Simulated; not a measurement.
## Molecular dynamics, with input and output: BH$_{5}$O (part 1 of 4)

- system: BH$_{5}$O
- method: RKS B3LYP/6-31G*

It belongs to a series of runs on one base structure; here: dynamics from the highest image of the converged band. Figures and captions count atoms from 1; the log counts them from 0 in places.

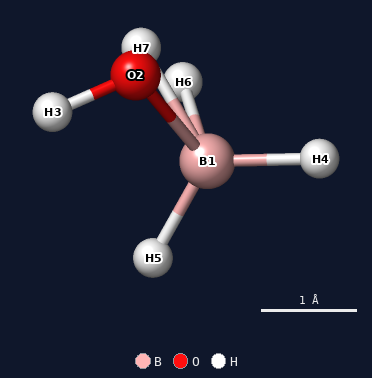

Figure 1. The starting structure (ball-and-stick view, seen at a tilt; atoms are numbered from 1 in the order of the input).

## The input
```yaml
crystal:
  periodic: [false, false, false]
  atoms:
    - { symbol: B, position_ang: [0.048454, 0.070991, 0.182571] }
    - { symbol: O, position_ang: [-0.051045, 0.200155, 1.766556] }
    - { symbol: H, position_ang: [-0.974011, 0.049824, 2.02799] }
    - { symbol: H, position_ang: [1.118987, -0.324854, -0.159233] }
    - { symbol: H, position_ang: [-0.956475, -0.324688, -0.330402] }
    - { symbol: H, position_ang: [0.063238, 1.398971, -0.014563] }
    - { symbol: H, position_ang: [-0.037449, 1.210402, 0.982681] }
basis:
  gaussian: { orbitals: "6-31G*" }
hamiltonian:
  xc: b3lyp
md:
  timestep: 0.5
  n_steps: 200
  ensemble: nve
  temperature: 300.0
  initial_velocities: maxwell_boltzmann
  seed: 11802
```

Run on 1 thread of Arm Neoverse V1, 24 GiB of memory available, shared host.

Launch command:
```bash
dft run input.yaml --threads 1 --pin off --max-ram 2048MiB --backend cpu --events-out ev --progress --plain --runs-dir out
```

## The program's output
```
Engine: dft, aarch64-unknown-linux-gnu
Functional definition: B3LYP
  parameter a0 = 0.2
  parameter ax = 0.72
  parameter ac = 0.81
  exchange = (1 - a0 - ax)*slater_x + ax*b88_x + a0*exact_x
  correlation = (1 - ac)*vwn_rpa_c + ac*lyp_c
470 factors; integrals over basis functions are off by at most 6.9e-4 eV
mean field evaluation 1: about -2800.0099 eV, gradient 4.1e1 eV
mean field evaluation 2: about -2795.1493 eV, gradient 6.6e1 eV
mean field evaluation 4: about -2803.1002 eV, gradient 1.3e0 eV
mean field evaluation 8: about -2803.1025 eV, gradient 3.8e-3 eV
mean field -2803.10248694 eV, -103.0121163838 hartree, gradient 2.4e-5 eV, S^2 0.000000; 0 other end points of the search recorded, 0 dependent functions left out
the calculation of the forces begins
reference -2803.10265749 eV, -103.0121226515 hartree; 9, 9 occupied and 31, 31 virtual orbitals, 470 factors
md step     0: t =     0.00 fs  T =   300.0 K  F+E_penalty+E_count = -2803.10248694 eV  E_kin = 0.193890 eV  conserved = -2802.90859694 eV  (21 SCF iters)
these checks for a lower state are left out or cut short: starts, cluster_reference, orbital_swaps, neighbouring_geometries, increment
470 factors; integrals over basis functions are off by at most 6.7e-4 eV
mean field evaluation 16: about -2803.0980 eV, gradient 3.4e-2 eV
mean field -2803.09803703 eV, -103.0119528529 hartree, gradient 7.8e-5 eV, S^2 0.000000; 0 other end points of the search recorded, 0 dependent functions left out
the calculation of the forces begins
reference -2803.09820717 eV, -103.0119591052 hartree; 9, 9 occupied and 31, 31 virtual orbitals, 470 factors
md step     1: t =     0.50 fs  T =   293.2 K  F+E_penalty+E_count = -2803.09803703 eV  E_kin = 0.189523 eV  conserved = -2802.90851402 eV  (22 SCF iters)
[... from here on the SCF iterations and repeated set-up lines of each step are left out, up to the last step ...]
md step     2: t =     1.00 fs  T =   275.0 K  F+E_penalty+E_count = -2803.08602081 eV  E_kin = 0.177737 eV  conserved = -2802.90828360 eV  (22 SCF iters)
md step     3: t =     1.50 fs  T =   250.6 K  F+E_penalty+E_count = -2803.06999424 eV  E_kin = 0.161986 eV  conserved = -2802.90800840 eV  (22 SCF iters)
md step     4: t =     2.00 fs  T =   226.5 K  F+E_penalty+E_count = -2803.05418204 eV  E_kin = 0.146361 eV  conserved = -2802.90782118 eV  (22 SCF iters)
md step     5: t =     2.50 fs  T =   206.9 K  F+E_penalty+E_count = -2803.04149445 eV  E_kin = 0.133701 eV  conserved = -2802.90779379 eV  (22 SCF iters)
md step     6: t =     3.00 fs  T =   192.7 K  F+E_penalty+E_count = -2803.03245106 eV  E_kin = 0.124563 eV  conserved = -2802.90788789 eV  (22 SCF iters)
md step     7: t =     3.50 fs  T =   182.2 K  F+E_penalty+E_count = -2803.02572847 eV  E_kin = 0.117735 eV  conserved = -2802.90799382 eV  (22 SCF iters)
md step     8: t =     4.00 fs  T =   172.9 K  F+E_penalty+E_count = -2803.01978254 eV  E_kin = 0.111767 eV  conserved = -2802.90801541 eV  (22 SCF iters)
md step     9: t =     4.50 fs  T =   164.6 K  F+E_penalty+E_count = -2803.01431600 eV  E_kin = 0.106393 eV  conserved = -2802.90792310 eV  (22 SCF iters)
md step    10: t =     5.00 fs  T =   159.4 K  F+E_penalty+E_count = -2803.01077678 eV  E_kin = 0.103028 eV  conserved = -2802.90774923 eV  (22 SCF iters)
md step    11: t =     5.50 fs  T =   161.5 K  F+E_penalty+E_count = -2803.01190458 eV  E_kin = 0.104350 eV  conserved = -2802.90755448 eV  (21 SCF iters)
md step    12: t =     6.00 fs  T =   175.5 K  F+E_penalty+E_count = -2803.02080884 eV  E_kin = 0.113411 eV  conserved = -2802.90739816 eV  (21 SCF iters)
md step    13: t =     6.50 fs  T =   205.4 K  F+E_penalty+E_count = -2803.04004180 eV  E_kin = 0.132718 eV  conserved = -2802.90732409 eV  (21 SCF iters)
md step    14: t =     7.00 fs  T =   253.1 K  F+E_penalty+E_count = -2803.07091483 eV  E_kin = 0.163558 eV  conserved = -2802.90735707 eV  (22 SCF iters)
md step    15: t =     7.50 fs  T =   318.2 K  F+E_penalty+E_count = -2803.11314197 eV  E_kin = 0.205641 eV  conserved = -2802.90750104 eV  (21 SCF iters)
md step    16: t =     8.00 fs  T =   397.8 K  F+E_penalty+E_count = -2803.16484581 eV  E_kin = 0.257111 eV  conserved = -2802.90773520 eV  (21 SCF iters)
md step    17: t =     8.50 fs  T =   487.3 K  F+E_penalty+E_count = -2803.22296879 eV  E_kin = 0.314959 eV  conserved = -2802.90800933 eV  (21 SCF iters)
md step    18: t =     9.00 fs  T =   581.6 K  F+E_penalty+E_count = -2803.28412124 eV  E_kin = 0.375877 eV  conserved = -2802.90824407 eV  (21 SCF iters)
md step    19: t =     9.50 fs  T =   676.8 K  F+E_penalty+E_count = -2803.34579097 eV  E_kin = 0.437444 eV  conserved = -2802.90834716 eV  (21 SCF iters)
md step    20: t =    10.00 fs  T =   772.6 K  F+E_penalty+E_count = -2803.40759369 eV  E_kin = 0.499335 eV  conserved = -2802.90825888 eV  (24 SCF iters)
md step    21: t =    10.50 fs  T =   872.4 K  F+E_penalty+E_count = -2803.47186099 eV  E_kin = 0.563833 eV  conserved = -2802.90802843 eV  (24 SCF iters)
md step    22: t =    11.00 fs  T =   982.0 K  F+E_penalty+E_count = -2803.54253437 eV  E_kin = 0.634657 eV  conserved = -2802.90787742 eV  (23 SCF iters)
md step    23: t =    11.50 fs  T =  1104.2 K  F+E_penalty+E_count = -2803.62175130 eV  E_kin = 0.713635 eV  conserved = -2802.90811673 eV  (24 SCF iters)
md step    24: t =    12.00 fs  T =  1232.8 K  F+E_penalty+E_count = -2803.70560487 eV  E_kin = 0.796742 eV  conserved = -2802.90886275 eV  (24 SCF iters)
md step    25: t =    12.50 fs  T =  1351.0 K  F+E_penalty+E_count = -2803.78298754 eV  E_kin = 0.873165 eV  conserved = -2802.90982236 eV  (24 SCF iters)
md step    26: t =    13.00 fs  T =  1438.4 K  F+E_penalty+E_count = -2803.84011531 eV  E_kin = 0.929633 eV  conserved = -2802.91048196 eV  (24 SCF iters)
md step    27: t =    13.50 fs  T =  1481.4 K  F+E_penalty+E_count = -2803.86793198 eV  E_kin = 0.957408 eV  conserved = -2802.91052429 eV  (21 SCF iters)
md step    28: t =    14.00 fs  T =  1480.2 K  F+E_penalty+E_count = -2803.86667212 eV  E_kin = 0.956662 eV  conserved = -2802.91000973 eV  (21 SCF iters)
md step    29: t =    14.50 fs  T =  1447.9 K  F+E_penalty+E_count = -2803.84501308 eV  E_kin = 0.935785 eV  conserved = -2802.90922803 eV  (22 SCF iters)
md step    30: t =    15.00 fs  T =  1403.8 K  F+E_penalty+E_count = -2803.81576790 eV  E_kin = 0.907292 eV  conserved = -2802.90847601 eV  (21 SCF iters)
md step    31: t =    15.50 fs  T =  1366.8 K  F+E_penalty+E_count = -2803.79130585 eV  E_kin = 0.883363 eV  conserved = -2802.90794303 eV  (21 SCF iters)
md step    32: t =    16.00 fs  T =  1350.4 K  F+E_penalty+E_count = -2803.78049712 eV  E_kin = 0.872794 eV  conserved = -2802.90770350 eV  (22 SCF iters)
md step    33: t =    16.50 fs  T =  1361.1 K  F+E_penalty+E_count = -2803.78741825 eV  E_kin = 0.879667 eV  conserved = -2802.90775086 eV  (22 SCF iters)
md step    34: t =    17.00 fs  T =  1397.7 K  F+E_penalty+E_count = -2803.81135936 eV  E_kin = 0.903326 eV  conserved = -2802.90803371 eV  (21 SCF iters)
md step    35: t =    17.50 fs  T =  1453.1 K  F+E_penalty+E_count = -2803.84761012 eV  E_kin = 0.939135 eV  conserved = -2802.90847475 eV  (22 SCF iters)
md step    36: t =    18.00 fs  T =  1515.9 K  F+E_penalty+E_count = -2803.88871230 eV  E_kin = 0.979735 eV  conserved = -2802.90897729 eV  (22 SCF iters)
md step    37: t =    18.50 fs  T =  1573.0 K  F+E_penalty+E_count = -2803.92604321 eV  E_kin = 1.016615 eV  conserved = -2802.90942775 eV  (21 SCF iters)
md step    38: t =    19.00 fs  T =  1612.2 K  F+E_penalty+E_count = -2803.95166726 eV  E_kin = 1.041970 eV  conserved = -2802.90969687 eV  (21 SCF iters)
md step    39: t =    19.50 fs  T =  1625.8 K  F+E_penalty+E_count = -2803.96040780 eV  E_kin = 1.050754 eV  conserved = -2802.90965370 eV  (21 SCF iters)
md step    40: t =    20.00 fs  T =  1613.2 K  F+E_penalty+E_count = -2803.95185529 eV  E_kin = 1.042617 eV  conserved = -2802.90923853 eV  (21 SCF iters)
md step    41: t =    20.50 fs  T =  1582.2 K  F+E_penalty+E_count = -2803.93117532 eV  E_kin = 1.022572 eV  conserved = -2802.90860312 eV  (22 SCF iters)
md step    42: t =    21.00 fs  T =  1545.2 K  F+E_penalty+E_count = -2803.90680725 eV  E_kin = 0.998664 eV  conserved = -2802.90814373 eV  (21 SCF iters)
md step    43: t =    21.50 fs  T =  1511.2 K  F+E_penalty+E_count = -2803.88487119 eV  E_kin = 0.976665 eV  conserved = -2802.90820605 eV  (22 SCF iters)
md step    44: t =    22.00 fs  T =  1478.8 K  F+E_penalty+E_count = -2803.86444988 eV  E_kin = 0.955749 eV  conserved = -2802.90870121 eV  (21 SCF iters)
md step    45: t =    22.50 fs  T =  1438.5 K  F+E_penalty+E_count = -2803.83883936 eV  E_kin = 0.929672 eV  conserved = -2802.90916712 eV  (21 SCF iters)
md step    46: t =    23.00 fs  T =  1381.2 K  F+E_penalty+E_count = -2803.80192191 eV  E_kin = 0.892698 eV  conserved = -2802.90922378 eV  (21 SCF iters)
md step    47: t =    23.50 fs  T =  1307.0 K  F+E_penalty+E_count = -2803.75354091 eV  E_kin = 0.844694 eV  conserved = -2802.90884736 eV  (20 SCF iters)
md step    48: t =    24.00 fs  T =  1224.9 K  F+E_penalty+E_count = -2803.69992776 eV  E_kin = 0.791662 eV  conserved = -2802.90826618 eV  (21 SCF iters)
md step    49: t =    24.50 fs  T =  1149.1 K  F+E_penalty+E_count = -2803.65038099 eV  E_kin = 0.742643 eV  conserved = -2802.90773806 eV  (21 SCF iters)
md step    50: t =    25.00 fs  T =  1092.2 K  F+E_penalty+E_count = -2803.61332910 eV  E_kin = 0.705902 eV  conserved = -2802.90742701 eV  (21 SCF iters)
md step    51: t =    25.50 fs  T =  1061.9 K  F+E_penalty+E_count = -2803.59370544 eV  E_kin = 0.686316 eV  conserved = -2802.90738993 eV  (22 SCF iters)
md step    52: t =    26.00 fs  T =  1058.9 K  F+E_penalty+E_count = -2803.59197018 eV  E_kin = 0.684362 eV  conserved = -2802.90760829 eV  (22 SCF iters)
md step    53: t =    26.50 fs  T =  1077.4 K  F+E_penalty+E_count = -2803.60437220 eV  E_kin = 0.696352 eV  conserved = -2802.90801997 eV  (20 SCF iters)
md step    54: t =    27.00 fs  T =  1107.0 K  F+E_penalty+E_count = -2803.62398061 eV  E_kin = 0.715446 eV  conserved = -2802.90853444 eV  (21 SCF iters)
md step    55: t =    27.50 fs  T =  1134.5 K  F+E_penalty+E_count = -2803.64223760 eV  E_kin = 0.733211 eV  conserved = -2802.90902685 eV  (21 SCF iters)
md step    56: t =    28.00 fs  T =  1147.7 K  F+E_penalty+E_count = -2803.65108550 eV  E_kin = 0.741767 eV  conserved = -2802.90931878 eV  (21 SCF iters)
md step    57: t =    28.50 fs  T =  1139.8 K  F+E_penalty+E_count = -2803.64584456 eV  E_kin = 0.736641 eV  conserved = -2802.90920403 eV  (20 SCF iters)
md step    58: t =    29.00 fs  T =  1113.5 K  F+E_penalty+E_count = -2803.62825224 eV  E_kin = 0.719635 eV  conserved = -2802.90861710 eV  (21 SCF iters)
md step    59: t =    29.50 fs  T =  1081.9 K  F+E_penalty+E_count = -2803.60710421 eV  E_kin = 0.699227 eV  conserved = -2802.90787692 eV  (22 SCF iters)
md step    60: t =    30.00 fs  T =  1061.0 K  F+E_penalty+E_count = -2803.59330775 eV  E_kin = 0.685702 eV  conserved = -2802.90760557 eV  (22 SCF iters)
md step    61: t =    30.50 fs  T =  1056.5 K  F+E_penalty+E_count = -2803.59096863 eV  E_kin = 0.682840 eV  conserved = -2802.90812898 eV  (21 SCF iters)
md step    62: t =    31.00 fs  T =  1058.0 K  F+E_penalty+E_count = -2803.59284312 eV  E_kin = 0.683788 eV  conserved = -2802.90905486 eV  (22 SCF iters)
md step    63: t =    31.50 fs  T =  1046.1 K  F+E_penalty+E_count = -2803.58577634 eV  E_kin = 0.676098 eV  conserved = -2802.90967859 eV  (21 SCF iters)
md step    64: t =    32.00 fs  T =  1007.4 K  F+E_penalty+E_count = -2803.56072804 eV  E_kin = 0.651082 eV  conserved = -2802.90964561 eV  (22 SCF iters)
md step    65: t =    32.50 fs  T =   942.5 K  F+E_penalty+E_count = -2803.51821063 eV  E_kin = 0.609122 eV  conserved = -2802.90908869 eV  (22 SCF iters)
md step    66: t =    33.00 fs  T =   863.9 K  F+E_penalty+E_count = -2803.46671234 eV  E_kin = 0.558366 eV  conserved = -2802.90834633 eV  (22 SCF iters)
md step    67: t =    33.50 fs  T =   789.2 K  F+E_penalty+E_count = -2803.41777047 eV  E_kin = 0.510065 eV  conserved = -2802.90770510 eV  (22 SCF iters)
md step    68: t =    34.00 fs  T =   733.7 K  F+E_penalty+E_count = -2803.38151426 eV  E_kin = 0.474195 eV  conserved = -2802.90731914 eV  (22 SCF iters)
md step    69: t =    34.50 fs  T =   706.9 K  F+E_penalty+E_count = -2803.36411060 eV  E_kin = 0.456878 eV  conserved = -2802.90723281 eV  (21 SCF iters)
md step    70: t =    35.00 fs  T =   711.0 K  F+E_penalty+E_count = -2803.36693902 eV  E_kin = 0.459517 eV  conserved = -2802.90742184 eV  (21 SCF iters)
md step    71: t =    35.50 fs  T =   741.3 K  F+E_penalty+E_count = -2803.38692741 eV  E_kin = 0.479107 eV  conserved = -2802.90782044 eV  (22 SCF iters)
md step    72: t =    36.00 fs  T =   788.0 K  F+E_penalty+E_count = -2803.41763002 eV  E_kin = 0.509299 eV  conserved = -2802.90833095 eV  (21 SCF iters)
md step    73: t =    36.50 fs  T =   838.7 K  F+E_penalty+E_count = -2803.45086527 eV  E_kin = 0.542044 eV  conserved = -2802.90882111 eV  (22 SCF iters)
md step    74: t =    37.00 fs  T =   881.6 K  F+E_penalty+E_count = -2803.47890794 eV  E_kin = 0.569790 eV  conserved = -2802.90911752 eV  (22 SCF iters)
md step    75: t =    37.50 fs  T =   910.1 K  F+E_penalty+E_count = -2803.49722972 eV  E_kin = 0.588193 eV  conserved = -2802.90903679 eV  (22 SCF iters)
md step    76: t =    38.00 fs  T =   926.2 K  F+E_penalty+E_count = -2803.50714708 eV  E_kin = 0.598620 eV  conserved = -2802.90852675 eV  (22 SCF iters)
md step    77: t =    38.50 fs  T =   941.3 K  F+E_penalty+E_count = -2803.51623644 eV  E_kin = 0.608368 eV  conserved = -2802.90786888 eV  (21 SCF iters)
md step    78: t =    39.00 fs  T =   969.0 K  F+E_penalty+E_count = -2803.53389815 eV  E_kin = 0.626274 eV  conserved = -2802.90762379 eV  (21 SCF iters)
md step    79: t =    39.50 fs  T =  1013.8 K  F+E_penalty+E_count = -2803.56333809 eV  E_kin = 0.655217 eV  conserved = -2802.90812106 eV  (21 SCF iters)
md step    80: t =    40.00 fs  T =  1064.7 K  F+E_penalty+E_count = -2803.59713826 eV  E_kin = 0.688100 eV  conserved = -2802.90903851 eV  (22 SCF iters)
md step    81: t =    40.50 fs  T =  1102.0 K  F+E_penalty+E_count = -2803.62192195 eV  E_kin = 0.712212 eV  conserved = -2802.90971026 eV  (21 SCF iters)
md step    82: t =    41.00 fs  T =  1111.1 K  F+E_penalty+E_count = -2803.62787417 eV  E_kin = 0.718119 eV  conserved = -2802.90975518 eV  (22 SCF iters)
md step    83: t =    41.50 fs  T =  1091.1 K  F+E_penalty+E_count = -2803.61444377 eV  E_kin = 0.705176 eV  conserved = -2802.90926811 eV  (22 SCF iters)
md step    84: t =    42.00 fs  T =  1053.1 K  F+E_penalty+E_count = -2803.58920671 eV  E_kin = 0.680632 eV  conserved = -2802.90857492 eV  (22 SCF iters)
md step    85: t =    42.50 fs  T =  1013.6 K  F+E_penalty+E_count = -2803.56307654 eV  E_kin = 0.655109 eV  conserved = -2802.90796792 eV  (21 SCF iters)
md step    86: t =    43.00 fs  T =   987.4 K  F+E_penalty+E_count = -2803.54575152 eV  E_kin = 0.638144 eV  conserved = -2802.90760729 eV  (20 SCF iters)
md step    87: t =    43.50 fs  T =   983.3 K  F+E_penalty+E_count = -2803.54306074 eV  E_kin = 0.635522 eV  conserved = -2802.90753842 eV  (21 SCF iters)
md step    88: t =    44.00 fs  T =  1003.2 K  F+E_penalty+E_count = -2803.55610696 eV  E_kin = 0.648368 eV  conserved = -2802.90773905 eV  (21 SCF iters)
md step    89: t =    44.50 fs  T =  1041.9 K  F+E_penalty+E_count = -2803.58155021 eV  E_kin = 0.673396 eV  conserved = -2802.90815425 eV  (21 SCF iters)
md step    90: t =    45.00 fs  T =  1089.0 K  F+E_penalty+E_count = -2803.61250270 eV  E_kin = 0.703797 eV  conserved = -2802.90870615 eV  (21 SCF iters)
md step    91: t =    45.50 fs  T =  1130.4 K  F+E_penalty+E_count = -2803.63987471 eV  E_kin = 0.730601 eV  conserved = -2802.90927334 eV  (21 SCF iters)
md step    92: t =    46.00 fs  T =  1152.4 K  F+E_penalty+E_count = -2803.65444107 eV  E_kin = 0.744786 eV  conserved = -2802.90965537 eV  (21 SCF iters)
md step    93: t =    46.50 fs  T =  1145.7 K  F+E_penalty+E_count = -2803.65004173 eV  E_kin = 0.740449 eV  conserved = -2802.90959314 eV  (23 SCF iters)
md step    94: t =    47.00 fs  T =  1111.7 K  F+E_penalty+E_count = -2803.62741562 eV  E_kin = 0.718466 eV  conserved = -2802.90894976 eV  (22 SCF iters)
md step    95: t =    47.50 fs  T =  1064.4 K  F+E_penalty+E_count = -2803.59591567 eV  E_kin = 0.687916 eV  conserved = -2802.90800007 eV  (24 SCF iters)
md step    96: t =    48.00 fs  T =  1024.0 K  F+E_penalty+E_count = -2803.56923140 eV  E_kin = 0.661808 eV  conserved = -2802.90742316 eV  (24 SCF iters)
md step    97: t =    48.50 fs  T =  1002.6 K  F+E_penalty+E_count = -2803.55571279 eV  E_kin = 0.648004 eV  conserved = -2802.90770898 eV  (22 SCF iters)
md step    98: t =    49.00 fs  T =   994.9 K  F+E_penalty+E_count = -2803.55157381 eV  E_kin = 0.642975 eV  conserved = -2802.90859880 eV  (21 SCF iters)
md step    99: t =    49.50 fs  T =   982.6 K  F+E_penalty+E_count = -2803.54441835 eV  E_kin = 0.635050 eV  conserved = -2802.90936819 eV  (23 SCF iters)
md step   100: t =    50.00 fs  T =   949.8 K  F+E_penalty+E_count = -2803.52337959 eV  E_kin = 0.613837 eV  conserved = -2802.90954211 eV  (22 SCF iters)
md step   101: t =    50.50 fs  T =   892.8 K  F+E_penalty+E_count = -2803.48614867 eV  E_kin = 0.576997 eV  conserved = -2802.90915151 eV  (22 SCF iters)
md step   102: t =    51.00 fs  T =   820.7 K  F+E_penalty+E_count = -2803.43888450 eV  E_kin = 0.530389 eV  conserved = -2802.90849506 eV  (22 SCF iters)
md step   103: t =    51.50 fs  T =   749.0 K  F+E_penalty+E_count = -2803.39195783 eV  E_kin = 0.484097 eV  conserved = -2802.90786046 eV  (22 SCF iters)
md step   104: t =    52.00 fs  T =   693.4 K  F+E_penalty+E_count = -2803.35554937 eV  E_kin = 0.448133 eV  conserved = -2802.90741660 eV  (22 SCF iters)
md step   105: t =    52.50 fs  T =   664.8 K  F+E_penalty+E_count = -2803.33689377 eV  E_kin = 0.429667 eV  conserved = -2802.90722690 eV  (22 SCF iters)
md step   106: t =    53.00 fs  T =   668.2 K  F+E_penalty+E_count = -2803.33914244 eV  E_kin = 0.431848 eV  conserved = -2802.90729411 eV  (22 SCF iters)
md step   107: t =    53.50 fs  T =   701.9 K  F+E_penalty+E_count = -2803.36123493 eV  E_kin = 0.453640 eV  conserved = -2802.90759471 eV  (22 SCF iters)
md step   108: t =    54.00 fs  T =   758.4 K  F+E_penalty+E_count = -2803.39826662 eV  E_kin = 0.490175 eV  conserved = -2802.90809153 eV  (22 SCF iters)
md step   109: t =    54.50 fs  T =   825.4 K  F+E_penalty+E_count = -2803.44215769 eV  E_kin = 0.533439 eV  conserved = -2802.90871900 eV  (24 SCF iters)
```

The B3LYP/6-31G* dynamics run behind this (7 atoms in its input) needed 2.6 min on one thread of Arm Neoverse V1. The machine was shared, and the program was a development build.
